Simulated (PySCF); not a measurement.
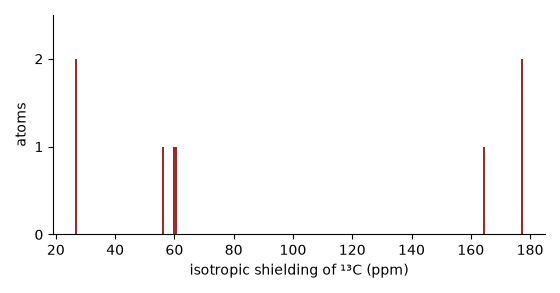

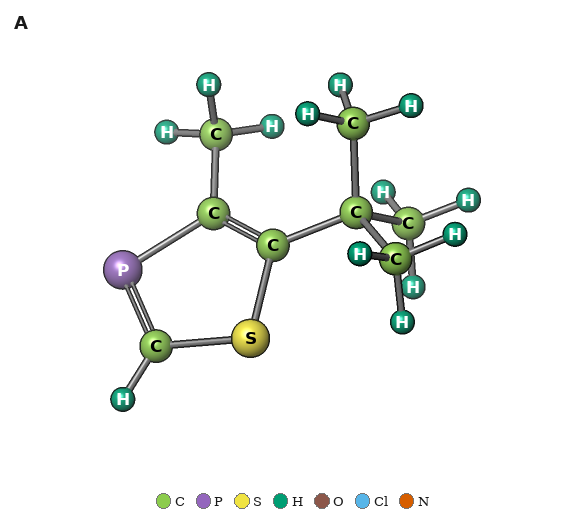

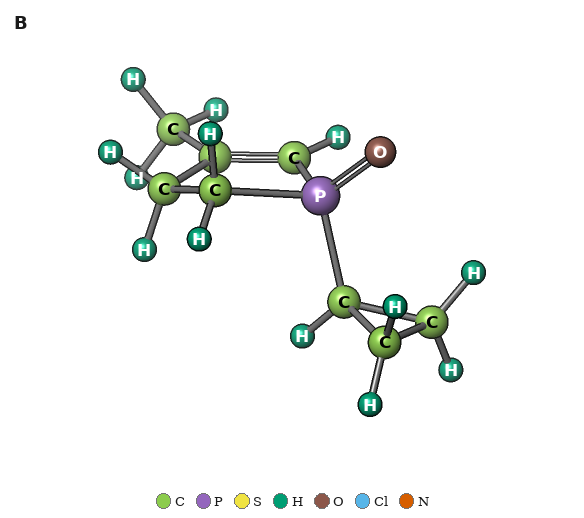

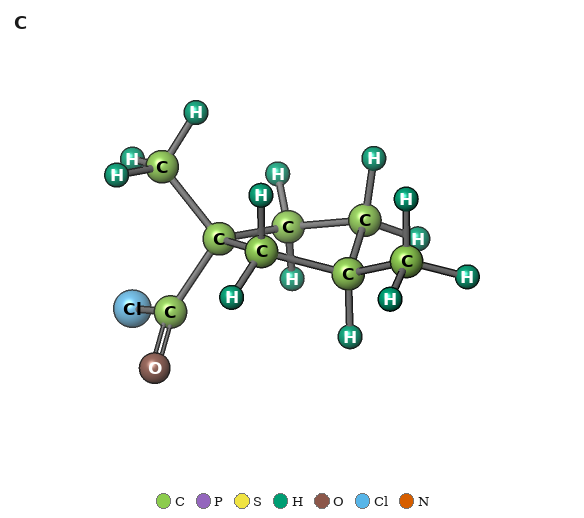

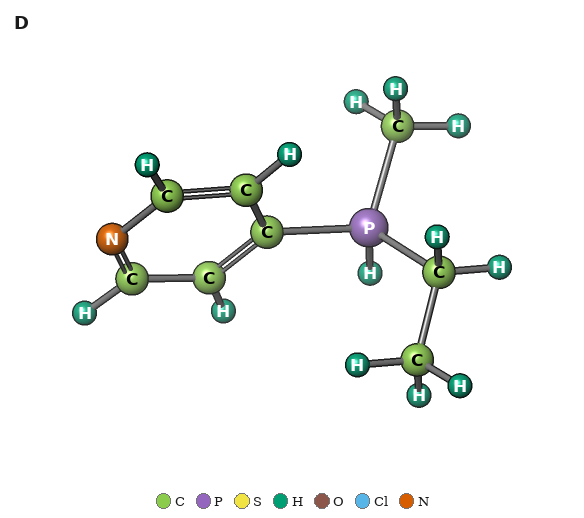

The sticks are computed shieldings of one of the molecules, for one fixed geometry (GFN2-xTB) with near-equal lines merged to their mean. Low shielding means a high chemical shift. Method: GIAO PBE0/pcSseg-1 NMR shielding, non-relativistic, gas phase (PySCF 2.14.0).

> Match the spectrum to a structure.

D, `CC[P@H+](C)c1ccncc1`. Its 8 C atoms give lines at 26.6 (2 atoms), 56.1, 59.9, 60.6, 164.5, 177.4 (2 atoms) ppm.

The geometry is semi-empirical. Around P such bond lengths and angles can be off by a tenth of an ångström or more and by several degrees, and values that hang on the shape move with them.

Timing: 4 timed runs behind this (PBE0/pcSseg-1 NMR shielding; inputs of 23 atoms) needed 2.3 to 2.8 min of wall time each, on one thread (processor not recorded).
